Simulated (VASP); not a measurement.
# Adsorption sites of CO on Zn(0001), part 2 of 7

Aim: adsorption energies of CO on the high-symmetry sites of Zn(0001), at a coverage of 1/4.

VASP 6.6.1, plane waves and PAW; the level of theory is named at each step.

So far. Step 3 (The bulk reference, job self-consistent run, k-mesh …): The run ends at a pressure of -0.63 GPa.

**4. Relaxing the slab**

Level of this step: RPBE; plane waves and PAW (Zn) (VASP).

System of this step: Zn(0001). The cell holds 12 atoms: 12 Zn. Its edges and angles: a = 5.382 Å, b = 5.382 Å, c = 20.116 Å, α = 90.0°, β = 90.0°, γ = 60.0°. It derives from Zn. 3 layers of hcp Zn, cut at this functional's lattice. Vacuum lies along c.

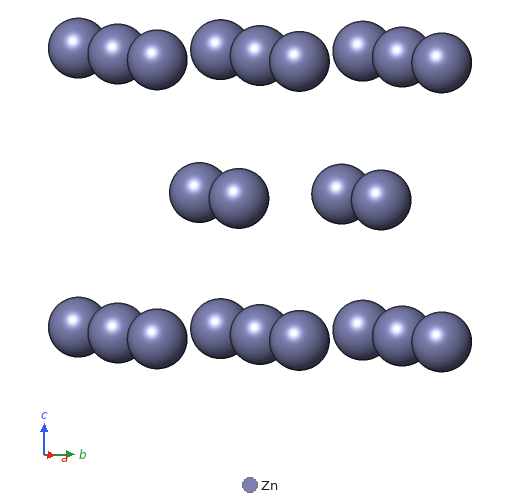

The cell of this step (zinc blue). Some periodic images of atoms are drawn too.

The free atoms relax, while those held by selective dynamics keep their cut positions.

File INCAR:

```
SYSTEM = Zn
PREC = Normal
ENCUT = 440
EDIFF = 1E-05
NELM = 120
ISMEAR = 1
SIGMA = 0.15
LREAL = .FALSE.
ALGO = Fast
GGA = RP
NBANDS = 89
LORBIT = 11
LWAVE = .FALSE.
LCHARG = .FALSE.
KPAR = 4
IBRION = 2
NSW = 40
ISIF = 2
EDIFFG = -0.03
POTIM = 0.4
MAXMIX = 40
IDIPOL = 3
LDIPOL = .TRUE.
DIPOL = 0.5 0.5 0.5
```

File POSCAR:

```
Zn
1.0
    5.3823666566      0.0000000000      0.0000000000
    2.6911833283      4.6612662571      0.0000000000
    0.0000000000      0.0000000000     20.1163194799
Zn
12
Selective dynamics
Direct
    0.0000000000      0.0000000000      0.3728316200  F F F
    0.5000000000      0.0000000000      0.3728316200  F F F
    0.0000000000      0.5000000000      0.3728316200  F F F
    0.5000000000      0.5000000000      0.3728316200  F F F
    0.8333333300      0.3333333300      0.5000000000  F F F
    0.3333333300      0.3333333300      0.5000000000  F F F
    0.8333333300      0.8333333300      0.5000000000  F F F
    0.3333333300      0.8333333300      0.5000000000  F F F
    0.0000000000      0.0000000000      0.6271683800  T T T
    0.5000000000      0.0000000000      0.6271683800  T T T
    0.0000000000      0.5000000000      0.6271683800  T T T
    0.5000000000      0.5000000000      0.6271683800  T T T
```

File KPOINTS:

```
Automatic mesh
0
Gamma
6 6 1
0 0 0
```

PAW data sets: Zn (PBE family, release 64).

Launch:

```
mpirun -np 4 vasp_std
```

What it wrote:

```text
[banner, memory and clock lines left out]
running    4 mpi-ranks, on    1 nodes
 distrk:  each k-point on    1 cores,    4 groups
 distr:  one band on    1 cores,    1 groups

 POSCAR found type information on POSCAR Zn
 POSCAR found :  1 types and      12 ions
 [... a notice as in an earlier step ...]

 LDA part: xc-table for (Slater+PW92), standard interpolation
 POSCAR, INCAR and KPOINTS ok, starting setup
 FFT: planning ... GRIDC
 FFT: planning ... GRID_SOFT
 FFT: planning ... GRID
 WAVECAR not read
 entering main loop
       N       E                     dE             d eps       ncg     rms          rms(c)
DAV:   1     0.921539624863E+03    0.92154E+03   -0.62264E+04  1246   0.163E+03
DAV:   2     0.887103520045E+02   -0.83283E+03   -0.79888E+03  1246   0.389E+02
DAV:   3    -0.592313991286E+01   -0.94633E+02   -0.92665E+02  1334   0.146E+02
DAV:   4    -0.880335452543E+01   -0.28802E+01   -0.28639E+01  1371   0.276E+01
DAV:   5    -0.882712974220E+01   -0.23775E-01   -0.23769E-01  1370   0.187E+00    0.782E+00
RMM:   6    -0.815353376796E+01    0.67360E+00   -0.41520E+00  1249   0.121E+01    0.619E+00
RMM:   7    -0.814537001371E+01    0.81638E-02   -0.97580E-02  1251   0.204E+00    0.345E+00
RMM:   8    -0.814282486994E+01    0.25451E-02   -0.49447E-02  1251   0.986E-01    0.265E-01
RMM:   9    -0.814345164436E+01   -0.62677E-03   -0.81877E-03  1252   0.586E-01    0.143E-01
RMM:  10    -0.814344574104E+01    0.59033E-05   -0.19680E-03  1252   0.223E-01    0.336E-02
RMM:  11    -0.814348082579E+01   -0.35085E-04   -0.39511E-04  1251   0.103E-01    0.163E-02
RMM:  12    -0.814354835547E+01   -0.67530E-04   -0.10197E-04  1053   0.453E-02    0.958E-03
RMM:  13    -0.814363511455E+01   -0.86759E-04   -0.41829E-05   830   0.231E-02    0.565E-03
RMM:  14    -0.814374070440E+01   -0.10559E-03   -0.21687E-05   777   0.141E-02    0.504E-03
RMM:  15    -0.814378304337E+01   -0.42339E-04   -0.13763E-05   762   0.793E-03    0.172E-03
RMM:  16    -0.814380072100E+01   -0.17678E-04   -0.33038E-06   411   0.326E-03    0.957E-04
RMM:  17    -0.814381446374E+01   -0.13743E-04   -0.18356E-06   367   0.270E-03    0.684E-04
RMM:  18    -0.814383890272E+01   -0.24439E-04   -0.92317E-07   353   0.256E-03    0.565E-04
RMM:  19    -0.814384401824E+01   -0.51155E-05   -0.97415E-08   178   0.180E-03
   1 F= -.81438440E+01 E0= -.81364628E+01  d E =-.814384E+01
 curvature:   0.00 expect dE= 0.000E+00 dE for cont linesearch  0.000E+00
 trial: gam= 0.00000 g(F)=  0.390E-04 g(S)=  0.000E+00 ort = 0.000E+00 (trialstep = 0.100E+01)
 search vector abs. value=  0.390E-04
 reached required accuracy - stopping structural energy minimisation
```

Run time: 89 s. Hardware: 4 MPI ranks of AMD EPYC 7R43, shared host; peak memory 1.3 GiB; 5.9 min of CPU time.

Parts of OUTCAR (step 4):

```text
  LATTYP: Found a hexagonal cell.
 ALAT       =     5.3823666566
 C/A-ratio  =     3.7374487402

 Subroutine GETGRP returns: Found 12 space group operations
 (whereof 12 operations were pure point group operations)

The static configuration has the point symmetry D_3h.

 Found      7 irreducible k-points:

   k-points           NKPTS =      7   k-points in BZ     NKDIM =      7   number of bands    NBANDS=     89

   dimension x,y,z NGX =    28 NGY =   28 NGZ =  108
   dimension x,y,z NGXF=    56 NGYF=   56 NGZF=  216

   ENCUT  =  440.0 eV  32.34 Ry    5.69 a.u.   9.21  9.21 34.41*2*pi/ulx,y,z

   NELECT =     144.0000    total number of electrons

 dipolmoment           0.000000      0.000000      0.000001 electrons x Angstroem

 E-fermi :  -1.4727

 k-point     1 :       0.0000    0.0000    0.0000
  band No.  band energies     occupation
    ...
     69      -2.9101      2.00000
     70      -2.9101      2.00000
     71      -2.4744      2.00000
     72      -2.4744      2.00000
     73      -2.4743      2.00000
     74      -0.8699     -0.00000
     75      -0.8698     -0.00000
     76      -0.8698     -0.00000
     77      -0.0107     -0.00000
     78       0.1024     -0.00000
    ...

 k-point     2 :       0.1667   -0.0000    0.0000
  band No.  band energies     occupation
    ...
     69      -2.8842      2.00000
     70      -2.8842      2.00000
     71      -2.1800      2.00000
     72      -1.9396      2.00010
     73      -1.9395      2.00010
     74      -0.3805     -0.00000
     75      -0.3804     -0.00000
     76      -0.1287     -0.00000
     77      -0.0451     -0.00000
     78      -0.0450     -0.00000
    ...

  Total       -4.4382899     -4.4382899     -0.6771593      0.0000000     -0.0000000      0.0000000
  in kB      -14.0896608    -14.0896608     -2.1496893      0.0000000     -0.0000000      0.0000000
  external PRESSURE =     -10.1096703 kB  Pullay stress =       0.0000000 kB

  energy-cutoff  :      440.00
  volume of cell :      504.69
      direct lattice vectors                 reciprocal lattice vectors
     5.382366657  0.000000000  0.000000000     0.185791876 -0.107266990  0.000000000
     2.691183328  4.661266257  0.000000000     0.000000000  0.214533980  0.000000000
     0.000000000  0.000000000 20.116319480     0.000000000  0.000000000  0.049710883

 POSITION                                       TOTAL-FORCE (eV/Angst)
 -----------------------------------------------------------------------------------
      0.00000      0.00000      7.50000        -0.000000     -0.000000      0.015888
      2.69118      0.00000      7.50000        -0.000000      0.000000      0.015888
      1.34559      2.33063      7.50000        -0.000000     -0.000000      0.015888
      4.03677      2.33063      7.50000        -0.000000     -0.000000      0.015888
      5.38237      1.55376     10.05816         0.000000      0.000000     -0.000003
      2.69118      1.55376     10.05816         0.000000      0.000000     -0.000003
      6.72796      3.88439     10.05816         0.000000      0.000000     -0.000003
      4.03677      3.88439     10.05816         0.000000      0.000000     -0.000003
      0.00000      0.00000     12.61632        -0.000000     -0.000000     -0.015885
      2.69118      0.00000     12.61632        -0.000000     -0.000000     -0.015885
      1.34559      2.33063     12.61632        -0.000000     -0.000000     -0.015885
      4.03677      2.33063     12.61632        -0.000000     -0.000000     -0.015885
 -----------------------------------------------------------------------------------
    total drift:                                0.000068      0.000039      0.000080

  FREE ENERGIE OF THE ION-ELECTRON SYSTEM (eV)
  ---------------------------------------------------
  free  energy   TOTEN  =        -8.1438440182 eV

  energy  without entropy=       -8.1217005019  energy(sigma->0) =       -8.13646285

 vacuum level on the upper side and lower side of the slab         2.371         2.371

 total charge
# of ion       s       p       d       tot
------------------------------------------
    1        0.592   0.381   9.712  10.685
    2        0.592   0.381   9.712  10.685
    3        0.592   0.381   9.712  10.685
    4        0.592   0.381   9.712  10.685
    5        0.589   0.412   9.714  10.715
    6        0.589   0.412   9.714  10.715
    7        0.589   0.412   9.714  10.715
    8        0.589   0.412   9.714  10.715
    9        0.592   0.381   9.712  10.685
   10        0.592   0.381   9.712  10.685
   11        0.592   0.381   9.712  10.685
   12        0.592   0.381   9.712  10.685
--------------------------------------------------
tot          7.089   4.701 116.554 128.344

[... 1 part as in an earlier step ...]

[... 7 further parts left out ...]
```

CONTCAR:

```
Zn
   1.00000000000000
     5.3823666566000004    0.0000000000000000    0.0000000000000000
     2.6911833283000002    4.6612662571000003    0.0000000000000000
     0.0000000000000000    0.0000000000000000   20.1163194798999996
  Zn
    12
Selective dynamics
Direct
     0.0000000000000000    0.0000000000000000    0.3728316199999995   F   F   F
     0.5000000000000000    0.0000000000000000    0.3728316199999995   F   F   F
     0.0000000000000000    0.5000000000000000    0.3728316199999995   F   F   F
     0.5000000000000000    0.5000000000000000    0.3728316199999995   F   F   F
     0.8333333300000021    0.3333333300000021    0.5000000000000000   F   F   F
     0.3333333300000021    0.3333333300000021    0.5000000000000000   F   F   F
     0.8333333300000021    0.8333333300000021    0.5000000000000000   F   F   F
     0.3333333300000021    0.8333333300000021    0.5000000000000000   F   F   F
     0.0000000000000000    0.0000000000000000    0.6271683800000005   T   T   T
     0.5000000000000000    0.0000000000000000    0.6271683800000005   T   T   T
     0.0000000000000000    0.5000000000000000    0.6271683800000005   T   T   T
     0.5000000000000000    0.5000000000000000    0.6271683800000005   T   T   T
```

The run keeps the 6 symmetry operations of its start, so it cannot find a distortion of lower symmetry.

Hardly anything moved in the relaxation; the energy changed by under 0.2 meV an atom.

Numbers from this step:

* electronic cycles: 19
* electrons: 144
* free energy (TOTEN): -8.144 eV
* energy at zero smearing: -8.136 eV
* Fermi energy: -1.473 eV
* dipole moment: 0, 0, 1.00e-6 e·Å

The start already met the threshold, so nothing moved, which says little where the restoring forces are soft.

**5. Vacuum level and density of states**

A static run writes the electrostatic potential without exchange and correlation (LVHAR), which is flat in the vacuum and gives the level to count from. The dipole correction cancels the field that unlike faces would set up across the vacuum.

File INCAR:

```
SYSTEM = Zn
PREC = Normal
ENCUT = 440
EDIFF = 1E-06
NELM = 120
ISMEAR = 1
SIGMA = 0.15
LREAL = .FALSE.
ALGO = Fast
GGA = RP
NBANDS = 89
LORBIT = 11
LWAVE = .FALSE.
LCHARG = .FALSE.
KPAR = 4
IDIPOL = 3
LDIPOL = .TRUE.
DIPOL = 0.5 0.5 0.5
LVHAR = .TRUE.
LVACPOTAV = .TRUE.
NEDOS = 1500
```

POSCAR is that of step 4.

KPOINTS is that of step 4.

Launch:

```
mpirun -np 4 vasp_std
```

What it wrote:

```text
[... set-up lines as in an earlier step ...]
 entering main loop
       N       E                     dE             d eps       ncg     rms          rms(c)
DAV:   1     0.921539624864E+03    0.92154E+03   -0.62264E+04  1246   0.163E+03
[... 1 cycle as in an earlier step ...]
DAV:   3    -0.592313991296E+01   -0.94633E+02   -0.92665E+02  1334   0.146E+02
DAV:   4    -0.880335452544E+01   -0.28802E+01   -0.28639E+01  1371   0.276E+01
DAV:   5    -0.882712974205E+01   -0.23775E-01   -0.23769E-01  1370   0.187E+00    0.782E+00
RMM:   6    -0.815353376799E+01    0.67360E+00   -0.41520E+00  1307   0.121E+01    0.619E+00
RMM:   7    -0.814537021653E+01    0.81636E-02   -0.97572E-02  1324   0.204E+00    0.345E+00
RMM:   8    -0.814282507865E+01    0.25451E-02   -0.49453E-02  1342   0.986E-01    0.265E-01
RMM:   9    -0.814345164643E+01   -0.62657E-03   -0.81888E-03  1387   0.586E-01    0.143E-01
RMM:  10    -0.814344575352E+01    0.58929E-05   -0.19688E-03  1409   0.223E-01    0.336E-02
RMM:  11    -0.814348096866E+01   -0.35215E-04   -0.39660E-04  1404   0.103E-01    0.163E-02
RMM:  12    -0.814354843621E+01   -0.67468E-04   -0.10115E-04  1420   0.451E-02    0.955E-03
RMM:  13    -0.814363522701E+01   -0.86791E-04   -0.41518E-05  1397   0.236E-02    0.567E-03
RMM:  14    -0.814374038579E+01   -0.10516E-03   -0.20673E-05  1268   0.142E-02    0.501E-03
RMM:  15    -0.814378367450E+01   -0.43289E-04   -0.15086E-05  1017   0.844E-03    0.175E-03
RMM:  16    -0.814380596793E+01   -0.22293E-04   -0.68972E-06   979   0.355E-03    0.819E-04
RMM:  17    -0.814381948552E+01   -0.13518E-04   -0.42628E-07   807   0.174E-03    0.772E-04
RMM:  18    -0.814383789058E+01   -0.18405E-04   -0.40640E-07   571   0.109E-03    0.391E-04
RMM:  19    -0.814384353064E+01   -0.56401E-05   -0.17005E-07   458   0.824E-04    0.259E-04
RMM:  20    -0.814384590799E+01   -0.23774E-05   -0.92851E-08   339   0.657E-04    0.225E-04
RMM:  21    -0.814384607864E+01   -0.17065E-06   -0.47350E-09   248   0.571E-04
 -----------------------------------------------------------------------------
|                                                                             |
|           W    W    AA    RRRRR   N    N  II  N    N   GGGG   !!!           |
|           W    W   A  A   R    R  NN   N  II  NN   N  G    G  !!!           |
|           W    W  A    A  R    R  N N  N  II  N N  N  G       !!!           |
|           W WW W  AAAAAA  RRRRR   N  N N  II  N  N N  G  GGG   !            |
|           WW  WW  A    A  R   R   N   NN  II  N   NN  G    G                |
|           W    W  A    A  R    R  N    N  II  N    N   GGGG   !!!           |
|                                                                             |
|     Did not find any points to average over, which means that no vacuum     |
|     field-free region was found. Please increase the size of  your cell     |
|     in the dimension of the dipole correction to obtain accurate            |
|     workfunction values.                                                    |
|                                                                             |
 -----------------------------------------------------------------------------

   1 F= -.81438461E+01 E0= -.81364647E+01  d E =-.221440E-01
```

It took 1.8 min on 4 MPI ranks; peak memory 1.4 GiB; 7 min of CPU time.

OUTCAR, selected parts (step 5):

```text
   NELECT =     144.0000    total number of electrons

 E-fermi :  -1.4727

 k-point     1 :       0.0000    0.0000    0.0000
  band No.  band energies     occupation
    ...
     69      -2.9102      2.00000
     70      -2.9101      2.00000
     71      -2.4744      2.00000
     72      -2.4744      2.00000
     73      -2.4743      2.00000
     74      -0.8699     -0.00000
     75      -0.8698     -0.00000
     76      -0.8698     -0.00000
     77      -0.0108     -0.00000
     78       0.1024     -0.00000
    ...

  Total       -4.4429239     -4.4429239     -0.6828065      0.0000000     -0.0000000      0.0000000
  in kB      -14.1043715    -14.1043715     -2.1676170      0.0000000     -0.0000000      0.0000000
  external PRESSURE =     -10.1254534 kB  Pullay stress =       0.0000000 kB

 POSITION                                       TOTAL-FORCE (eV/Angst)
 -----------------------------------------------------------------------------------
      0.00000      0.00000      7.50000         0.000000     -0.000000      0.015944
      2.69118      0.00000      7.50000        -0.000000     -0.000000      0.015944
      1.34559      2.33063      7.50000        -0.000000     -0.000000      0.015944
      4.03677      2.33063      7.50000         0.000000     -0.000000      0.015944
      5.38237      1.55376     10.05816        -0.000000      0.000000     -0.000008
      2.69118      1.55376     10.05816         0.000000      0.000000     -0.000008
      6.72796      3.88439     10.05816         0.000000      0.000000     -0.000008
      4.03677      3.88439     10.05816         0.000000      0.000000     -0.000008
      0.00000      0.00000     12.61632        -0.000000     -0.000000     -0.015936
      2.69118      0.00000     12.61632        -0.000000     -0.000000     -0.015936
      1.34559      2.33063     12.61632        -0.000000     -0.000000     -0.015936
      4.03677      2.33063     12.61632        -0.000000     -0.000000     -0.015936
 -----------------------------------------------------------------------------------
    total drift:                                0.000068      0.000039      0.000190

  FREE ENERGIE OF THE ION-ELECTRON SYSTEM (eV)
  ---------------------------------------------------
  free  energy   TOTEN  =        -8.1438460786 eV

  energy  without entropy=       -8.1217020481  energy(sigma->0) =       -8.13646474

 vacuum level on the upper side and lower side of the slab         2.601         2.601

[... 10 parts as in an earlier step ...]

[... 8 further parts left out ...]
```

This step gave:

```yaml
electronic_cycles: 21
vacuum_levels: 2.601, 2.601 eV
work_functions_of_the_upper_and_lower_face: 4.074, 4.074 eV
```

Zero at the Fermi level. Planar average of the electrostatic potential against height:

| height (Å) | planar average of the electrostatic potential (eV) |
| --- | --- |
| 0 | 4.08 |
| 2 | 4.08 |
| 4 | 4.07 |
| 6 | 3.13 |
| 8 | -4.26 |
| 10 | -5.69 |
| 12 | -3.49 |
| 14 | 2.80 |
| 16 | 4.07 |
| 18 | 4.08 |
| 20 | 4.08 |

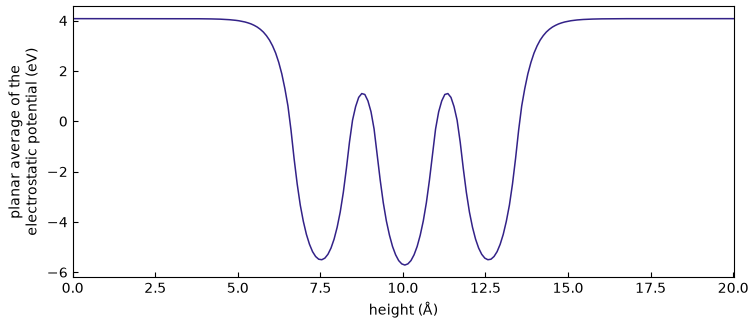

Planar average of the electrostatic potential against height.

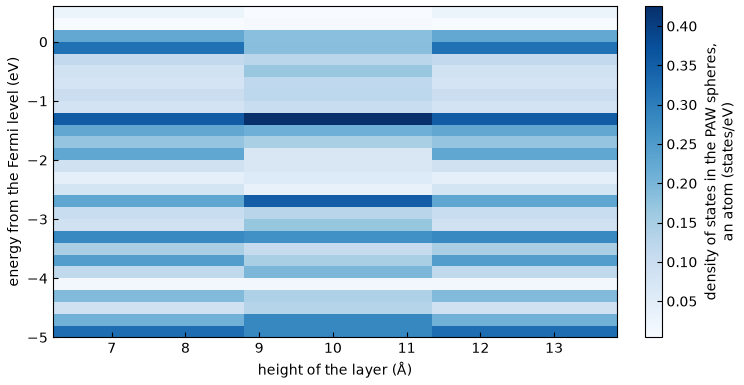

Density of states in the PAW spheres, an atom over height of the layer and energy from the Fermi level.

The map of layer states is cut here 0.5 eV above the Fermi level, so it leaves out the states above that, and it starts at -5 eV, leaving out a taller peak below that would set the scale.

The vacuum level lies 4.07 eV above the Fermi level at the upper face; both faces agree, as the slab has next to no dipole.

The program found no field-free point at its default tolerance, but its printed level agrees with the flat part of the planar average.

On this mesh the fine structure of the density of states is sampling noise, and high empty states may be cut by the number of bands.

(Part 2 of 7 ends here.)

[Lines on the potential files, build, host, timing and source positions are cut from VASP's logs without a mark.]

[Logs are printed without paths, hosts, clocks, repeated set-up lines and the standing remarks that a program may print on its own settings, such as how far it seeks lower states.]

[Hosts, paths, dates, database ids (printed as entryN), source tags and the programs' standing remarks are cut or masked in the printed files.]

[Runs that stopped without an error message from VASP are left out.]

[In band tables of VASP the shares of atoms and orbitals are scaled to a sum of 1 inside the atoms' spheres.]
